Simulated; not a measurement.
# States layer by layer in Y₂CF₂ MXene monolayer

The density of states of Y₂CF₂ MXene monolayer, projected onto the atoms of each layer (PBE-D3(BJ), 18 × 18 k-points in the plane). Symbols along the top name the layers, the dashed line is the valence edge. The brightest or darkest 1 % of values share one colour.

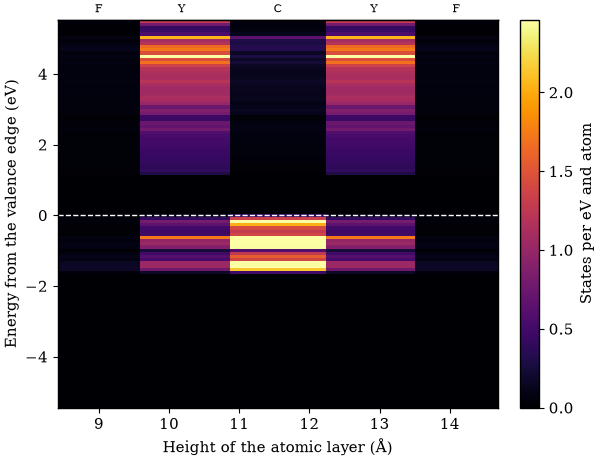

On this mesh of k-points the gap is 1.12 eV, and no layer has states in it. In the top 1 eV of the valence band the C layer at 11.5 Å has the most states per atom (2.11 per eV), in the lowest 1 eV of the conduction band the Y layers at 10.2 and 12.9 Å (0.39). The sheet is a model: the run doesn't tell whether it can be made.

Unless a measurement is named, the values are calculated.

Run time: 10 s on 2 threads of Intel Xeon Platinum 8559C (Emerald Rapids), shared host (SCF, bands and DOS, PBE-D3(BJ), Y2CF2, 5 atoms, k-mesh 18×18×1, cutoff 420 eV).
